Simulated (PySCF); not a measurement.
# CH8F3NSi3: runs on many settings, part 2 of 2

PySCF 2.14.0. Atoms count from 0. Earlier steps stand in the parts before.

## 6. J couplings: PBE0/3-21G

The job: settings as JSON, then the geometry in Å.

```
{"job": {"kind": "j", "xc": "PBE0", "basis": "3-21G"}, "charge": 0, "multiplicity": 1}
N     -0.946457    -0.479337     1.598782
Si     0.021847    -0.024070     0.238432
Si     1.585229    -1.720655    -0.086172
Si     0.503758     2.260518     0.043349
C     -1.357073    -0.301703    -1.125006
F     -2.510281     0.348032    -0.841600
F     -1.697332    -1.594338    -1.306760
F     -0.972455     0.151796    -2.342520
H     -1.920380    -0.220489     1.645358
H     -0.554545    -0.509098     2.525305
H      1.376859    -2.888849     0.773288
H      1.648674    -2.193563    -1.469653
H      2.906692    -1.178110     0.255890
H      1.954122     2.457902     0.149631
H     -0.100107     3.031680     1.138845
H      0.053851     2.869228    -1.208581
```

With the program's defaults for keys left out, this is: PBE0/3-21G indirect spin-spin coupling, non-relativistic, gas phase.

Log:

```text
coarse grid: 15240 points
cycle   1  E = -1257.8835304470  dE =  6.889e-02  |g| = 8.838e-01  |ddm| = 3.692e+00
cycle   2  E = -1257.7318037622  dE =  1.517e-01  |g| = 1.316e+00  |ddm| = 2.182e+00
cycle   3  E = -1258.0397931339  dE = -3.080e-01  |g| = 2.832e-02  |ddm| = 1.375e+00
cycle   4  E = -1258.0398419185  dE = -4.878e-05  |g| = 2.945e-02  |ddm| = 1.150e-01
cycle   5  E = -1258.0400304057  dE = -1.885e-04  |g| = 4.047e-03  |ddm| = 4.871e-02
cycle   6  E = -1258.0400343532  dE = -3.948e-06  |g| = 1.163e-03  |ddm| = 7.502e-03
final grid: 135768 points
cycle   7  E = -1258.1598686813  dE = -3.523e-05  |g| = 7.429e-03  |ddm| = 1.809e-02
cycle   8  E = -1258.1598620944  dE =  6.587e-06  |g| = 9.803e-03  |ddm| = 1.685e-02
cycle   9  E = -1258.1598784168  dE = -1.632e-05  |g| = 4.195e-04  |ddm| = 1.010e-02
cycle  10  E = -1258.1598784662  dE = -4.939e-08  |g| = 1.856e-04  |ddm| = 1.093e-03
cycle  11  E = -1258.1598784739  dE = -7.657e-09  |g| = 6.142e-05  |ddm| = 3.151e-04
cycle  12  E = -1258.1598784747  dE = -7.608e-10  |g| = 1.066e-05  |ddm| = 8.906e-05
converged SCF energy = -1258.1598784747

Indirect spin-spin couplings (Hz)
  i      j    bonds     total        FC       PSO       DSO        SD
  0 N    1 Si   1      5.686     7.146    -1.671     0.056     0.155
  0 N    2 Si   2      3.384     3.414    -0.068     0.000     0.038
  0 N    3 Si   2      0.917     0.787    -0.128    -0.005     0.263
  0 N    4 C    2     -2.198    -2.169     0.011    -0.042     0.002
  0 N    5 F    3      1.311     1.111     0.234    -0.075     0.042
  0 N    6 F    3      0.874     0.791     0.122    -0.045     0.007
  0 N    7 F    3     -3.059    -3.234     0.079     0.112    -0.017
  0 N    8 H    1    -55.366   -52.774    -2.109    -0.473    -0.010
  0 N    9 H    1    -53.971   -51.246    -2.261    -0.447    -0.017
  0 N   10 H    3     -0.808    -0.748    -0.008    -0.052    -0.001
  0 N   11 H    3     -2.369    -2.458    -0.014     0.109    -0.006
  0 N   12 H    3     -0.639    -0.688    -0.027     0.072     0.005
  0 N   13 H    3     -0.226    -0.293    -0.010     0.088    -0.011
  0 N   14 H    3     -0.549    -0.536     0.019    -0.032     0.001
  0 N   15 H    3     -0.260    -0.341    -0.012     0.105    -0.012
  1 Si   2 Si   1     47.059    45.984    -1.157     0.065     2.168
  1 Si   3 Si   1     36.697    35.654    -1.089     0.065     2.067
  1 Si   4 C    1    -53.679   -52.438     0.490    -0.230    -1.501
  1 Si   5 F    2    -23.464   -23.611     3.014    -0.115    -2.752
  1 Si   6 F    2    -24.899   -24.917     3.332    -0.111    -3.203
  1 Si   7 F    2    -37.666   -38.311     2.820    -0.135    -2.040
  1 Si   8 H    2      1.123     0.497     0.434     0.189     0.004
  1 Si   9 H    2     -1.136    -1.534     0.408     0.215    -0.224
  1 Si  10 H    2      1.905     1.854     0.042     0.052    -0.043
  1 Si  11 H    2     -1.777    -1.794     0.045     0.033    -0.060
  1 Si  12 H    2     -2.189    -2.214     0.112    -0.015    -0.073
  1 Si  13 H    2     -2.280    -2.328     0.125    -0.004    -0.073
  1 Si  14 H    2      0.622     0.586     0.066     0.024    -0.053
  1 Si  15 H    2     -1.061    -1.073     0.024     0.042    -0.054
  2 Si   3 Si   2     10.672    10.918    -0.110    -0.010    -0.125
  2 Si   4 C    2      1.411     1.403     0.008    -0.040     0.040
  2 Si   5 F    3     -3.243    -3.372    -0.235     0.172     0.192
  2 Si   6 F    3     -0.177    -0.183     0.153    -0.098    -0.049
  2 Si   7 F    3      0.260     0.563    -0.147    -0.014    -0.141
  2 Si   8 H    3     -4.863    -5.073    -0.076     0.267     0.019
  2 Si   9 H    3      0.243     0.191    -0.033     0.032     0.054
  2 Si  10 H    1   -127.114  -126.935     0.307    -0.268    -0.218
  2 Si  11 H    1   -122.175  -121.975     0.300    -0.282    -0.217
  2 Si  12 H    1   -106.322  -106.041     0.184    -0.269    -0.196
  2 Si  13 H    3      1.020     1.026    -0.003    -0.031     0.028
  2 Si  14 H    3     -2.662    -2.793    -0.027     0.165    -0.007
  2 Si  15 H    3     -2.147    -2.261    -0.027     0.119     0.021
  3 Si   4 C    2     -3.267    -3.294     0.004    -0.044     0.068
  3 Si   5 F    3      0.598     0.765    -0.034    -0.054    -0.079
  3 Si   6 F    3     -5.024    -5.067    -0.394     0.176     0.261
  3 Si   7 F    3     -0.103     0.164     0.023    -0.089    -0.201
  3 Si   8 H    3      2.086     1.968    -0.009     0.066     0.061
  3 Si   9 H    3      1.647     1.500    -0.016     0.087     0.076
  3 Si  10 H    3     -2.240    -2.370    -0.033     0.180    -0.016
  3 Si  11 H    3     -1.210    -1.302    -0.027     0.093     0.026
  3 Si  12 H    3      1.096     1.109    -0.008    -0.029     0.024
  3 Si  13 H    1   -109.074  -108.753     0.141    -0.267    -0.195
  3 Si  14 H    1   -115.994  -115.701     0.171    -0.270    -0.194
  3 Si  15 H    1   -122.172  -121.906     0.238    -0.287    -0.218
  4 C    5 F    1   -308.310  -293.405   -22.419     1.715     5.799
  4 C    6 F    1   -316.258  -298.588   -24.649     1.714     5.266
  4 C    7 F    1   -295.231  -281.148   -22.288     1.707     6.500
  4 C    8 H    3      2.152     1.813    -0.072     0.411         -
  4 C    9 H    3      8.200     8.380     0.126    -0.306         -
  4 C   10 H    3      0.474     0.500     0.002    -0.027         -
  4 C   11 H    3      1.762     1.570    -0.037     0.229         -
  4 C   12 H    3      4.604     4.734     0.025    -0.155         -
  4 C   13 H    3      4.928     5.053     0.018    -0.143         -
  4 C   14 H    3      0.747     0.777     0.007    -0.037         -
  4 C   15 H    3      0.129    -0.067    -0.041     0.237         -
  5 F    6 F    2    101.759    51.103    -4.031     0.469    54.218
  5 F    7 F    2    126.840    52.373    14.482     0.483    59.501
  5 F    8 H    4      0.918     0.014    -0.934     1.947    -0.110
  5 F    9 H    4     -1.645    -0.814     0.423    -1.177    -0.077
  5 F   10 H    4      0.628     1.007     0.470    -0.783    -0.067
  5 F   11 H    4     -0.955    -0.619     0.472    -0.816     0.009
  5 F   12 H    4      1.431     1.916     0.507    -1.040     0.048
  5 F   13 H    4     -0.691    -0.013     0.378    -0.983    -0.072
  5 F   14 H    4      0.279     0.261    -0.133     0.159    -0.008
  5 F   15 H    4      0.711     0.070     0.138     0.543    -0.040
  6 F    7 F    2    115.593    49.183     8.522     0.467    57.421
  6 F    8 H    4      0.755     0.102     0.467     0.354    -0.167
  6 F    9 H    4     -0.817    -0.061     0.529    -1.135    -0.150
  6 F   11 H    4      1.044     0.435    -0.224     0.833     0.001
  6 F   12 H    4      0.177     0.904     0.281    -0.941    -0.067
  6 F   13 H    4      0.901     1.398     0.473    -0.968    -0.001
  6 F   14 H    4      0.800     1.296     0.501    -0.947    -0.051
  6 F   15 H    4     -1.112    -0.790     0.458    -0.797     0.017
  7 F    8 H    4     -0.820    -0.510     0.682    -1.012     0.020
  7 F    9 H    4      3.849     4.381     0.835    -1.587     0.221
  7 F   10 H    4     -0.493    -0.110     0.454    -0.786    -0.050
  7 F   11 H    4      0.580    -0.066    -0.034     0.712    -0.032
  7 F   12 H    4     -0.337     0.067     0.144    -0.503    -0.045
  7 F   13 H    4     -0.250     0.194    -0.026    -0.399    -0.020
  7 F   14 H    4      0.198     0.623     0.310    -0.677    -0.058
  7 F   15 H    4      2.494     1.778    -0.557     1.222     0.050
  8 H    9 H    2     -9.525    -8.103     2.402    -3.823         -
  8 H   10 H    4     -0.915    -0.332     0.276    -0.860         -
  8 H   11 H    4      0.687     1.706     0.288    -1.307         -
  8 H   12 H    4     -1.314    -0.206     0.334    -1.443         -
  8 H   13 H    4     -1.037    -0.049     0.218    -1.205         -
  8 H   14 H    4      0.377     0.071    -0.090     0.396         -
  8 H   15 H    4     -0.931    -0.387     0.101    -0.646         -
  9 H   10 H    4      0.404     0.005    -0.094     0.493         -
  9 H   11 H    4     -1.220    -0.117     0.224    -1.327         -
  9 H   12 H    4     -0.389    -0.177     0.012    -0.224         -
  9 H   13 H    4     -0.581    -0.173     0.062    -0.470         -
  9 H   14 H    4      0.261     0.088    -0.048     0.221         -
  9 H   15 H    4     -1.358    -0.297     0.233    -1.294         -
 10 H   11 H    2     -6.646    -5.214     0.165    -1.596         -
 10 H   12 H    2     -7.318    -5.931     0.172    -1.559         -
 10 H   13 H    4     -0.634    -0.054     0.093    -0.673         -
 10 H   14 H    4      0.558     1.223     0.134    -0.799         -
 10 H   15 H    4     -0.921    -0.051     0.158    -1.028         -
 11 H   12 H    2     -8.724    -7.308     0.174    -1.591         -
 11 H   13 H    4     -0.340    -0.110     0.031    -0.262         -
 11 H   14 H    4     -1.120    -0.271     0.151    -1.000         -
 11 H   15 H    4      0.260     0.534     0.055    -0.329         -
 12 H   13 H    4      0.835     0.080    -0.155     0.910         -
 12 H   14 H    4     -0.631    -0.180     0.070    -0.521         -
 12 H   15 H    4     -0.609    -0.182     0.062    -0.490         -
 13 H   14 H    2     -8.610    -7.250     0.175    -1.534         -
 13 H   15 H    2     -7.979    -6.526     0.176    -1.630         -
 14 H   15 H    2     -6.875    -5.512     0.164    -1.527         -
```

Wall time 34 s (1 thread of Arm Neoverse V1, shared host); peak memory 0.78 GiB.

The basis is not made for couplings: without tight functions at the nuclei these values are rough.

Couplings of 1 Hz or more over one to four bonds, nine at most for each number, with means over like pairs (isotopes 13C, 19F, 1H, 15N, 29Si):

```csv
pair,bonds,J (Hz),Fermi contact (Hz)
C4–F5,1,-306.6,-291.0
Si2–H10,1,-117.1,-116.9
N0–H8,1,-54.7,-52.0
Si1–C4,1,-53.7,-52.4
Si1–Si2,1,41.9,40.8
N0–Si1,1,5.7,7.1
F5–F6,2,114.7,50.9
Si1–F5,2,-28.7,-28.9
Si2–Si3,2,10.7,10.9
H8–H9,2,-9.5,-8.1
H10–H11,2,-7.7,-6.3
N0–C4,2,-2.2,-2.2
N0–Si2,2,2.2,2.1
C4–H8,3,5.2,5.1
C4–H10,3,2.1,2.1
Si2–F5,3,-1.3,-1.2
Si2–H13,3,-1.0,-1.1
```

Means hide unlike values in this fixed geometry: C4–H8 from 2.2 to 8.2 Hz; C4–H10 from 0.1 to 4.9 Hz; Si2–F5 from -5.0 to 0.6 Hz. They hold only if the pairs exchange fast.

The spin-dipole term was solved for some atoms only; pairs without it lack that part.

Quadrupole couplings from the field gradients of the same density:

```
atom  isotope  eQq/h (MHz)     η
  N0      14N       -4.668  0.09
```

Joined with the shifts from before (PBE0/pcSseg-1, unscaled), the couplings predict the line list below for 500 MHz.

1H NMR δ 3.64 (s, 6H), 0.06 (br s, 2H).

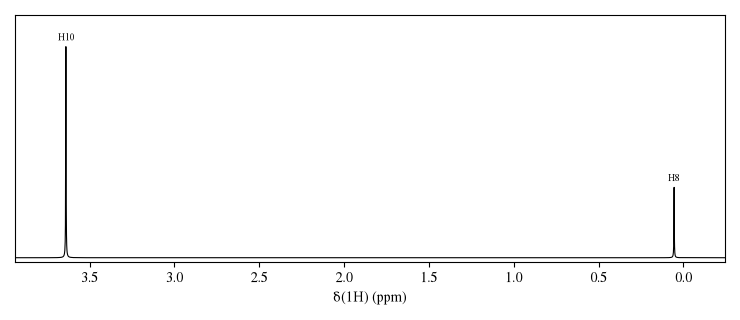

Simulated proton spectrum at 500 MHz, by exact diagonalisation of each spin system; lines 1.2 Hz wide, exchangeable protons uncoupled.

## 7. Side by side: electronic excitations

Excitations and ground-state properties, with basis size and wall time:

```
                                run  lowest singlet (eV)  brightest (eV)      f  gap (eV)  α (Å³)  μ (D)  functions  time
                     PBE0/def2-SVPD                 4.79            5.38  0.083      6.11   16.45   3.01        245  51 s
revPBE/def2-SVPD in dichloromethane                 4.29            4.63  0.073      4.14   22.62   3.53        245  51 s
```

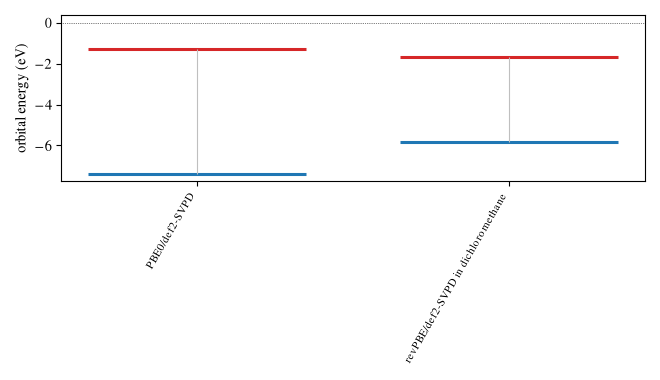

HOMO (blue) and LUMO (red) run by run.

## 8. What came out

This closing draws on all 2 parts.

| quantity | value |
| --- | --- |
| 13C shifts against TMS (PBE0/pcSseg-1) | 142.9 ppm |
| 1H shifts against TMS (PBE0/pcSseg-1, means over atoms taken as alike) | 3.64, 0.06 ppm |
| 15N shifts against NH3 (PBE0/pcSseg-1) | 4.1 ppm |
| 29Si shifts against TMS (PBE0/pcSseg-1, means over atoms taken as alike) | -16.7, -110.0 ppm |
| 19F shifts against CFCl3 (PBE0/pcSseg-1, means over atoms taken as alike) | -74.8 ppm |
| lowest singlet (PBE0/def2-SVPD) | 4.79 eV (259 nm), f = 0.008 |
| brightest single state of those computed | state 2, 5.38 eV, f = 0.083 |
| lowest triplet | 4.35 eV |
| largest coupling of the table (PBE0/3-21G) | 1J(C,F) C4–F5, -306.6 Hz (mean over like pairs) |
| range of the lowest singlet | 4.29 to 4.79 eV |
| property runs in this session | 5, of which 0 failed and 1 gave unsound results |

In words: Single values in the summary come from the first sound run of each kind (PBE0/pcSseg-1; PBE0/def2-SVPD; PBE0/3-21G), which need not be the best level. At PBE0/pcSseg-1: The largest span, 177 ppm, is at F5, F6, F7, where the paramagnetic term is -229 ppm. The lowest singlet, at 4.79 eV, is HOMO→LUMO 0.98 and is weak; of the 6 states computed, the strongest absorption comes from state 2 at 5.38 eV. The lowest triplet lies 0.44 eV below the lowest singlet (triplets in Tamm-Dancoff, singlets in full TDDFT). The basis of PBE0/3-21G has no polarisation functions, so its couplings are far from converged. Of the pairs tabulated at PBE0/3-21G, C4–F5 (mean over like pairs) couples most strongly (-306.6 Hz; Fermi contact -291.0 Hz). Density functionals describe couplings to fluorine poorly, F–F couplings above all, so those rows are rough. The lowest singlet runs from 4.29 eV (revPBE/def2-SVPD in dichloromethane) to 4.79 eV (PBE0/def2-SVPD), while the orbital gap spans 4.14 to 6.11 eV. Some runs use the Tamm-Dancoff approximation and others full TDDFT, which shifts states apart from functional and basis. The lowest state need not be the same one in every run. Couplings from bases without tight functions are rough.
